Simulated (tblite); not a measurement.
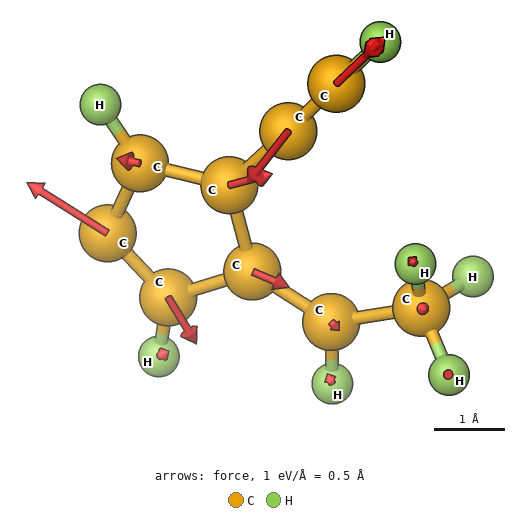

Starting geometry of C$_{9}$H$_{7}$ (multiplicity 2) with the computed forces as red arrows. A ball-and-stick model, seen at a tilt.

All numbers below come from GFN2-xTB geometry optimisation, gas phase (tblite 0.8.0). 

Is this structure relaxed? If not, where do the atoms go?

Answer. It isn't relaxed: the largest force vector, on a C atom, is 2.76 eV/Å. The final displacements have little in common with the starting forces (cosine between the two patterns 0.10). Over 71 geometry steps the energy falls by 0.168 eV. The largest move after the best rigid fit is that of an H atom, 0.45 Å. Largest moves by element: H 0.45 Å, C 0.11 Å. Among the contacts that change: C–C 1.296 → 1.333 Å, C–C 1.426 → 1.400 Å, C–H 1.073 → 1.049 Å, C–C 1.343 → 1.367 Å. Among the angles between lasting bonds that change: C–C–H 127.9° → 123.6°, H–C–H 106.0° → 109.4°, C–C–C 115.3° → 112.5°.

The GFN2-xTB geometry optimisation behind this (16 atoms in its input) took 0.63 s on one thread of AMD EPYC, with a peak memory of 0.18 GiB. The host was shared with other jobs.
